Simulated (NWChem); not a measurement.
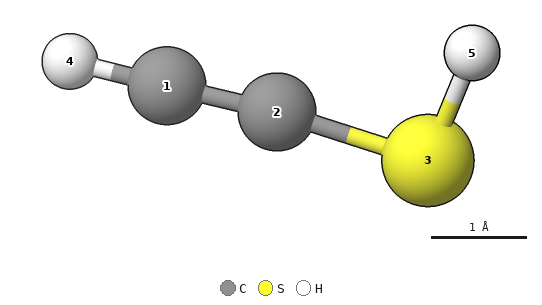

**Figure 1.** The structure (ball-and-stick view, seen at a tilt; atoms are numbered from 1 in the order of the input). Bond lengths as drawn: C–C 1.20 Å, C–H 1.06 Å, C–S 1.68 Å and H–S 1.35 Å.

Single-point calculation of C2H2S

System: C2H2S.
Method: TPSS/STO-3G, RKS, dispersion D3(0) (NWChem 7.3.0).

Input file:
```
start calc
title "C2H2S TPSS"
memory stack 880 mb heap 220 mb global 1100 mb
charge 0

geometry units atomic noautosym nocenter noautoz
  C     -4.21458059    -2.59667267    -3.21287456
  C     -3.59709368    -4.67040143    -2.51188066
  S     -2.70495397    -7.46012851    -1.28998374
  H     -4.76381059    -0.77217989    -3.85619403
  H     -2.87807179    -8.79932073    -3.44514080
  bqO      1.603811    -1.012704     0.773843
  bqO     -0.432558    -0.600177    -0.301222
  bqO     -1.171252     1.612881    -0.472621
end

basis spherical bse
  C library STO-3G
  S library STO-3G
  H library STO-3G
  bqO library O STO-3G
end

dft
  xc xtpss03 ctpss03
  disp vdw 3
  grid fine
  convergence energy 1e-08
  iterations 100
  mulliken
  print low
end

task dft energy
```

Hardware: 1 thread of Intel Xeon (Granite Rapids), 16 GiB of memory available, shared host.

Launched with:
```bash
nwchem calc.nw > calc.out
```

The program's output:
```
Northwest Computational Chemistry Package (NWChem) 7.3.0
             --------------------------------------------------------

           Job information
           ---------------

    nwchem branch   = 7.3.0
    use scalapack   = T
    input           = calc.nw
    prefix          = calc.
    data base       = ./calc.db
    status          = startup
    nproc           =        1

           Memory information
           ------------------

    heap     =     28835834 doubles =      220.0 Mbytes
    stack    =    115343359 doubles =      880.0 Mbytes
    global   =    144179200 doubles =     1100.0 Mbytes (distinct from heap & stack)
    total    =    288358393 doubles =     2200.0 Mbytes
    verify   = yes
    hardfail = no

           Directory information
           ---------------------

  0 permanent = .
  0 scratch   = .

                                NWChem Input Module
                                -------------------

                                    C2H2S TPSS
                                    ----------

                             Geometry "geometry" -> ""
                             -------------------------

 Output coordinates in a.u. (scale by  1.000000000 to convert to a.u.)

  No.       Tag          Charge          X              Y              Z
 ---- ---------------- ---------- -------------- -------------- --------------
    1 C                    6.0000    -4.21458059    -2.59667267    -3.21287456
    2 C                    6.0000    -3.59709368    -4.67040143    -2.51188066
    3 S                   16.0000    -2.70495397    -7.46012851    -1.28998374
    4 H                    1.0000    -4.76381059    -0.77217989    -3.85619403
    5 H                    1.0000    -2.87807179    -8.79932073    -3.44514080
    6 bqO                  0.0000     1.60381100    -1.01270400     0.77384300
    7 bqO                  0.0000    -0.43255800    -0.60017700    -0.30122200
    8 bqO                  0.0000    -1.17125200     1.61288100    -0.47262100

      Atomic Mass
      -----------

      C                 12.000000
      S                 31.972070
      H                  1.007825

 Effective nuclear repulsion energy (a.u.)      78.9993210319

            Nuclear Dipole moment (a.u.)
            ----------------------------
        X                 Y               Z
 ---------------- ---------------- ----------------
   -97.7911915200  -172.5360013800   -62.2896059900

            XYZ format geometry
            -------------------
     8
 geometry
 C                    -2.23026016    -1.37410010    -1.70018012
 C                    -1.90350014    -2.47147018    -1.32923010
 S                    -1.43140010    -3.94773028    -0.68263005
 H                    -2.52090018    -0.40862003    -2.04061015
 H                    -1.52301011    -4.65640034    -1.82309013
 bqO                   0.84870029    -0.53589992     0.40950011
 bqO                  -0.22889985    -0.31760001    -0.15939983
 bqO                  -0.61979991     0.85349993    -0.25010028

 ==============================================================================
                                internuclear distances
 ------------------------------------------------------------------------------
       center one      |      center two      | atomic units |       a.u.
 ------------------------------------------------------------------------------
    2 C                |   1 C                |     2.27443  |     2.27443
    3 S                |   2 C                |     3.17357  |     3.17357
    4 H                |   1 C                |     2.01104  |     2.01104
    5 H                |   3 S                |     2.54325  |     2.54325
    7 bqO              |   1 C                |     5.17372  |     5.17372
    7 bqO              |   2 C                |     5.60964  |     5.60964
    7 bqO              |   6 bqO              |     2.33939  |     2.33939
    8 bqO              |   6 bqO              |     4.01850  |     4.01850
    8 bqO              |   7 bqO              |     2.33937  |     2.33937
 ------------------------------------------------------------------------------
                         number of included internuclear distances:          9
 ==============================================================================

 ==============================================================================
                                 internuclear angles
 ------------------------------------------------------------------------------
        center 1       |       center 2       |       center 3       |  degrees
 ------------------------------------------------------------------------------
    2 C                |   1 C                |   4 H                |   179.28
    2 C                |   1 C                |   7 bqO              |    88.85
    4 H                |   1 C                |   7 bqO              |    91.69
    1 C                |   2 C                |   3 S                |   175.18
    2 C                |   1 C                |   7 bqO              |    88.85
    3 S                |   2 C                |   7 bqO              |   109.12
    2 C                |   3 S                |   5 H                |    96.75
    6 bqO              |   7 bqO              |   8 bqO              |   118.38
    7 bqO              |   1 C                |   2 C                |    88.85
    1 C                |   7 bqO              |   6 bqO              |   145.78
    1 C                |   7 bqO              |   8 bqO              |    95.34
    2 C                |   7 bqO              |   6 bqO              |   122.97
    2 C                |   7 bqO              |   8 bqO              |   118.65
    6 bqO              |   7 bqO              |   8 bqO              |   118.38
    8 bqO              |   7 bqO              |   6 bqO              |   118.38
 ------------------------------------------------------------------------------
                            number of included internuclear angles:         15
 ==============================================================================

                      Basis "ao basis" -> "" (spherical)
                      -----
  [basis functions not shown]

 Summary of "ao basis" -> "" (spherical)
 ------------------------------------------------------------------------------
       Tag                 Description            Shells   Functions and Types
 ---------------- ------------------------------  ------  ---------------------
 C                           STO-3G                  3        5   2s1p
 S                           STO-3G                  5        9   3s2p
 H                           STO-3G                  1        1   1s
 bqO                         STO-3G                  3        5   2s1p

                                 NWChem DFT Module
                                 -----------------

                                    C2H2S TPSS

  Caching 1-el integrals
   Time after variat. SCF:      0.1

     ---------------------------------------------
      Total Density - Mulliken Population Analysis
     ---------------------------------------------

    Atom       Charge   Shell Charges
 -----------   ------   -------------------------------------------------------
    1 C    6     6.36   2.00  1.25  3.12
    2 C    6     6.02   2.00  1.23  2.80
    3 S   16    15.91   2.00  2.00  5.96  1.81  4.15
    4 H    1     0.82   0.82
    5 H    1     0.88   0.88
    6 X    0     0.00   0.00  0.00  0.00
    7 X    0     0.00   0.00  0.00  0.00
    8 X    0     0.00   0.00  0.00  0.00
   Time prior to 1st pass:      0.1

           Memory utilization after 1st SCF pass:
           Heap Space remaining (MW):        0.00                 460
          Stack Space remaining (MW):      115.34           115342956

   convergence    iter        energy       DeltaE   RMS-Dens  Diis-err    time
 ---------------- ----- ----------------- --------- --------- ---------  ------
 d= 0,ls=0.0,diis     1   -470.1749009550 -5.49D+02  2.54D-02  1.87D-01     0.5
 d= 0,ls=0.0,diis     2   -470.1254911596  4.94D-02  2.04D-02  5.22D-01     0.8
 d= 0,ls=0.0,diis     3   -470.1862571530 -6.08D-02  7.82D-03  9.62D-02     1.1
 d= 0,ls=0.0,diis     4   -470.1998743809 -1.36D-02  1.95D-03  2.45D-03     1.4
 d= 0,ls=0.0,diis     5   -470.2004047533 -5.30D-04  3.32D-04  4.60D-05     1.7
  Resetting Diis
 d= 0,ls=0.0,diis     6   -470.2004151848 -1.04D-05  6.01D-05  1.22D-06     2.1
 d= 0,ls=0.0,diis     7   -470.2004155187 -3.34D-07  1.60D-05  3.22D-08     2.4
 d= 0,ls=0.0,diis     8   -470.2004154816  3.71D-08  1.11D-05  2.99D-07     2.7
 d= 0,ls=0.0,diis     9   -470.2004155244 -4.28D-08  1.38D-06  5.32D-10     3.1
 d= 0,ls=0.0,diis    10   -470.2004155245 -1.47D-10  2.02D-07  1.93D-11     3.4

         Total DFT energy =     -470.200415524529
      One electron energy =     -805.877667289277
           Coulomb energy =      294.074748408794
    Exchange-Corr. energy =      -37.395997292186
 Nuclear repulsion energy =       78.999321031880

    Dispersion correction =       -0.000820383740

 Numeric. integr. density =       30.000001733448

     Total iterative time =      3.3s

     ---------------------------------------------
      Total Density - Mulliken Population Analysis
     ---------------------------------------------

    Atom       Charge   Shell Charges
 -----------   ------   -------------------------------------------------------
    1 C    6     6.14   1.99  1.12  3.02
    2 C    6     6.19   1.99  1.16  3.04
    3 S   16    15.79   2.00  2.00  5.95  1.85  3.99
    4 H    1     0.89   0.89
    5 H    1     0.99   0.99
    6 X    0     0.00   0.00  0.00  0.00
    7 X    0     0.00   0.00  0.00  0.00
    8 X    0     0.00   0.00  0.00  0.00

     -------------------------------------------
      Total Density - Lowdin Population Analysis
     -------------------------------------------

    Atom       Charge   Shell Charges
 -----------   ------   -------------------------------------------------------
    1 C    6     6.12   1.99  1.05  3.08
    2 C    6     6.19   1.99  1.10  3.10
    3 S   16    15.73   2.00  2.00  5.92  1.76  4.06
    4 H    1     0.93   0.93
    5 H    1     1.02   1.02
    6 X    0     0.00   0.00  0.00  0.00
    7 X    0     0.00   0.00  0.00  0.00
    8 X    0     0.00   0.00  0.00  0.00

 Task  times  cpu:        3.4s     wall:        3.4s
 Total times  cpu:        3.4s     wall:        3.4s
```

Results in brief:

- outcome: converged
- total energy: −470.200416 hartree
- dispersion energy: −0.000820 hartree
- wall time: 3.9 s
- peak memory: 0.12 GiB
